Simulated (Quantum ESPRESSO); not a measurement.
# Cl-SiSi-Cl chair, 1 layer: a series in biaxial strain, part 3 of 7

Wanted: a table for Cl-SiSi-Cl chair, 1 layer against biaxial strain, and what can be fitted to it.

Quantum ESPRESSO 7.5; plane-wave DFT, PBE, GBRV ultrasoft pseudopotentials.

So far. Step 2 (Relaxing cell and ions of the reference):  The last row is no step: it is a fresh SCF in the final cell with a new plane-wave basis, -1 meV from the row before. Step 3 (Relaxation with pw.x, -4 %): The relaxation lowers the energy by 4 meV an atom.

## (4) Self-consistent run, -4 %

The self-consistent run of this member.

Input file m0.scf.in:

```
&control
  prefix = 'm0.scf'
  outdir = './out'
  pseudo_dir = './pseudo'
  calculation = 'scf'
  tprnfor = .true.
/
&system
  ibrav = 0
  nat = 4
  ntyp = 2
  ecutwfc = 40
  ecutrho = 200
  occupations = 'smearing'
  smearing = 'fd'
  degauss = 0.002
  nbnd = 15
/
&electrons
  conv_thr = 1e-09
  mixing_beta = 0.4
  electron_maxstep = 120
  mixing_mode = 'plain'
/
ATOMIC_SPECIES
  Cl  35.4500  cl_pbe_v1.4.uspp.F.UPF
  Si  28.0850  si_pbe_v1.uspp.F.UPF
CELL_PARAMETERS angstrom
  3.78590090400000 0.00000000000000 0.00000000000000
  -1.89295045248000 3.27868635936000 0.00000000000000
  0.00000000000000 0.00000000000000 20.00000000000000
ATOMIC_POSITIONS crystal
  Cl  0.666666666700 0.333333333300 0.376808752000
  Si  0.666666666700 0.333333333300 0.480431601000
  Si  0.333333333300 0.666666666700 0.519568399000
  Cl  0.333333333300 0.666666666700 0.623191248000
K_POINTS automatic
  12 12 1 0 0 0
```

Command:

```console
> OMP_NUM_THREADS=1 mpirun -n 4 pw.x -nk 4 -in m0.scf.in > m0.scf.out
```

The program printed:

```text
[banner, memory and clock lines left out]
Program PWSCF v.7.5 starts
[citation notice left out]

[...]
Message from routine setup:
[...]
bravais-lattice index     =            0
     lattice parameter (alat)  =       7.1543  a.u.
     unit-cell volume          =    1675.3121 (a.u.)^3
     number of atoms/cell      =            4
     number of atomic types    =            2
     number of electrons       =        22.00
     number of Kohn-Sham states=           15
     kinetic-energy cutoff     =      40.0000  Ry
     charge density cutoff     =     200.0000  Ry
     scf convergence threshold =      1.0E-09
     mixing beta               =       0.4000
     number of iterations used =            8  plain     mixing
     Exchange-correlation= SLA  PW   PBE  PBE
                           (   1   4   3   4   0   0   0)

[...]
PseudoPot. # 1 for Cl read from file:
     ./pseudo/cl_pbe_v1.4.uspp.F.UPF
     Pseudo is Ultrasoft + core correction, Zval =  7.0
     Generated by new atomic code, or converted to UPF format
     Using radial grid of  909 points,  6 beta functions with:
                l(1) =   0
                l(2) =   0
                l(3) =   1
                l(4) =   1
                l(5) =   2
                l(6) =   2
     Q(r) pseudized with  8 coefficients,  rinner =    1.300   1.300   1.300
                                                       1.300   1.300

     PseudoPot. # 2 for Si read from file:
     ./pseudo/si_pbe_v1.uspp.F.UPF
     Pseudo is Ultrasoft + core correction, Zval =  4.0
     Generated by new atomic code, or converted to UPF format
     Using radial grid of  899 points,  6 beta functions with:
                l(1) =   0
                l(2) =   0
                l(3) =   1
                l(4) =   1
                l(5) =   2
                l(6) =   2
     Q(r) pseudized with  8 coefficients,  rinner =    0.900   0.900   0.900
                                                       0.900   0.900

     atomic species   valence    mass     pseudopotential
     Cl                7.00    35.45000     Cl( 1.00)
     Si                4.00    28.08500     Si( 1.00)

     12 Sym. Ops., with inversion, found

[...]
number of k points=    19  Fermi-Dirac smearing, width (Ry)=  0.0020
[...]
Dense  grid:    79917 G-vectors     FFT dimensions: (  36,  36, 180)

     Smooth grid:    57195 G-vectors     FFT dimensions: (  30,  30, 160)

     Initial potential from superposition of free atoms

     starting charge      21.9986, renormalised to      22.0000

     negative rho (up, down):  2.989E-02 0.000E+00
     Starting wfcs are   16 randomized atomic wfcs

     per-process dynamical memory:    64.7 Mb

     Self-consistent Calculation

     iteration #  1     ecut=    40.00 Ry     beta= 0.40
     Davidson diagonalization with overlap
     ethr =  1.00E-02,  avg # of iterations =  3.4

     Threshold (ethr) on eigenvalues was too large:
     Diagonalizing with lowered threshold

     Davidson diagonalization with overlap
     ethr =  4.03E-04,  avg # of iterations =  2.7

     negative rho (up, down):  3.008E-02 0.000E+00

     total energy              =     -85.96642125 Ry
     estimated scf accuracy    <       0.09437131 Ry

     iteration #  2     ecut=    40.00 Ry     beta= 0.40
[...]
negative rho (up, down):  2.985E-02 0.000E+00

[...]
total energy              =     -85.96456357 Ry
     estimated scf accuracy    <       0.02489318 Ry

     iteration #  3     ecut=    40.00 Ry     beta= 0.40
[...]
negative rho (up, down):  2.962E-02 0.000E+00

[...]
total energy              =     -85.96637302 Ry
     estimated scf accuracy    <       0.00173736 Ry

     iteration #  4     ecut=    40.00 Ry     beta= 0.40
[...]
negative rho (up, down):  2.939E-02 0.000E+00

[...]
total energy              =     -85.96674246 Ry
     estimated scf accuracy    <       0.00035911 Ry

     iteration #  5     ecut=    40.00 Ry     beta= 0.40
[...]
negative rho (up, down):  2.937E-02 0.000E+00

[...]
total energy              =     -85.96676788 Ry
     estimated scf accuracy    <       0.00006905 Ry

     iteration #  6     ecut=    40.00 Ry     beta= 0.40
[...]
negative rho (up, down):  2.932E-02 0.000E+00

[...]
total energy              =     -85.96678992 Ry
     estimated scf accuracy    <       0.00001567 Ry

     iteration #  7     ecut=    40.00 Ry     beta= 0.40
[...]
negative rho (up, down):  2.931E-02 0.000E+00

[...]
total energy              =     -85.96679084 Ry
     estimated scf accuracy    <       0.00000305 Ry

     iteration #  8     ecut=    40.00 Ry     beta= 0.40
[...]
negative rho (up, down):  2.930E-02 0.000E+00

[...]
total energy              =     -85.96679200 Ry
     estimated scf accuracy    <       0.00000004 Ry

     iteration #  9     ecut=    40.00 Ry     beta= 0.40
[...]
negative rho (up, down):  2.930E-02 0.000E+00

[...]
total energy              =     -85.96679209 Ry
     estimated scf accuracy    <       0.00000002 Ry

     iteration # 10     ecut=    40.00 Ry     beta= 0.40
[...]
negative rho (up, down):  2.929E-02 0.000E+00

[...]
total energy              =     -85.96679208 Ry
     estimated scf accuracy    <       0.00000001 Ry

     iteration # 11     ecut=    40.00 Ry     beta= 0.40
[...]
negative rho (up, down):  2.929E-02 0.000E+00

[...]
End of self-consistent calculation

          k = 0.0000 0.0000 0.0000 (  7163 PWs)   bands (ev):

   -17.9653 -17.8104 -12.5830  -8.2701  -6.3370  -4.7356  -4.7356  -4.4803
    -4.4803  -1.9711  -1.9711  -0.8179   1.5707   1.5919   1.5919

          k = 0.0000 0.0962 0.0000 (  7171 PWs)   bands (ev):

   -17.9454 -17.7958 -12.5122  -8.2557  -6.3441  -4.9572  -4.7884  -4.5804
    -4.5004  -2.4794  -2.0978  -0.5829   1.4105   1.8899   2.0413

[...]
the Fermi energy is    -1.4225 ev

!    total energy              =     -85.96679209 Ry
     estimated scf accuracy    <          7.1E-11 Ry
     smearing contrib. (-TS)   =      -0.00000000 Ry
     internal energy E=F+TS    =     -85.96679209 Ry

     The total energy is F=E-TS. E is the sum of the following terms:
     one-electron contribution =    -369.52898693 Ry
     hartree contribution      =     189.20889055 Ry
     xc contribution           =     -27.52870978 Ry
     ewald contribution        =     121.88201408 Ry

     convergence has been achieved in  11 iterations

     negative rho (up, down):  2.929E-02 0.000E+00

     Forces acting on atoms (cartesian axes, Ry/au):

     atom    1 type  1   force =     0.00000000    0.00000000   -0.00002452
     atom    2 type  2   force =     0.00000000    0.00000000    0.00000002
     atom    3 type  2   force =     0.00000000    0.00000000   -0.00000002
     atom    4 type  1   force =    -0.00000000   -0.00000000    0.00002452

     Total force =     0.000035     Total SCF correction =     0.000018
     SCF correction compared to forces is large: reduce conv_thr to get better values

[...]
```

Wall time 21 s (4 MPI ranks of Intel Xeon Platinum 8488C (Sapphire Rapids), shared host); peak memory 0.64 GiB; 81 s of CPU time.

Numbers from this step:

```
free energy                          : -1169.6378 eV
Fermi energy                         : -1.423 eV
valence top, on the run's zero       : -1.971 eV
conduction bottom, on the run's zero : -0.8179 eV
gap by band count                    : 1.153 eV
```

## (5) Electrostatic potential, -4 %

plot_num = 11 writes the bare and Hartree potential, from which vacuum levels or, in a crystal, the mean potential are read.

Input file m0.pot.in:

```
&inputpp
  prefix = 'm0.scf'
  outdir = './out'
  filplot = 'm0.pot.dat'
  plot_num = 11
/
```

Command:

```console
> OMP_NUM_THREADS=1 mpirun -n 4 pp.x -in m0.pot.in > m0.pot.out
```

The program printed:

```text
[banner, memory and clock lines left out]
Program POST-PROC v.7.5 starts

          URL

     ./out/m0.scf.save/

     IMPORTANT: XC functional enforced from input :
     Exchange-correlation= PBE
                           (   1   4   3   4   0   0   0)
     Any further DFT definition will be discarded
     Please, verify this is what you really want

     negative rho (up, down):  2.929E-02 0.000E+00

     Calling punch_plot, plot_num =  11
     Writing data to file  m0.pot.dat
     Message from routine chdens:
     namelist plot not found or invalid, exiting
```

Wall time 1.9 s (4 MPI ranks); peak memory 0.1 GiB; 6.4 s of CPU time.

Numbers from this step:

```
slope of the potential above                                          : 8.64e-6 eV/Å
upper vacuum line continued to the top atoms, over the valence top    : 5.550 eV
slope of the potential below                                          : -1.15e-5 eV/Å
lower vacuum line continued to the bottom atoms, over the valence top : 5.549 eV
vacuum level at the upper face over the valence top of the mesh       : 5.550 eV
vacuum level at the lower face over the valence top of the mesh       : 5.550 eV
```

Electrostatic potential energy of an electron; zero at the highest filled level of the SCF mesh. Table of potential energy, planar mean by z:

| z (Å) | potential energy, planar mean (eV) |
| --- | --- |
| 0 | 5.55 |
| 2 | 5.55 |
| 4 | 5.55 |
| 6 | 5.40 |
| 8 | -1.86 |
| 10 | -11.4 |
| 12 | -1.86 |
| 14 | 5.40 |
| 16 | 5.55 |
| 18 | 5.55 |

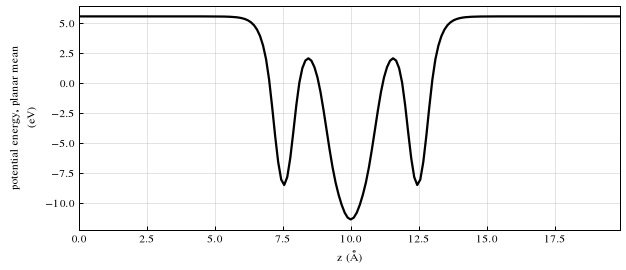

Potential energy, planar mean, plotted against z.

[end of part 3 of 7]

[Logs are printed without paths, hosts, clocks, repeated set-up lines and the standing remarks that a program may print on its own settings, such as how far it seeks lower states.]

[Hosts, paths, dates, database ids (printed as entryN), source tags and the programs' standing remarks are cut or masked in the printed files.]

[Maps of the electrostatic potential energy from the unnamed code leave out the sawtooth potential of an applied field or a dipole correction, so their vacuum need not be flat; planar profiles and work functions include it.]
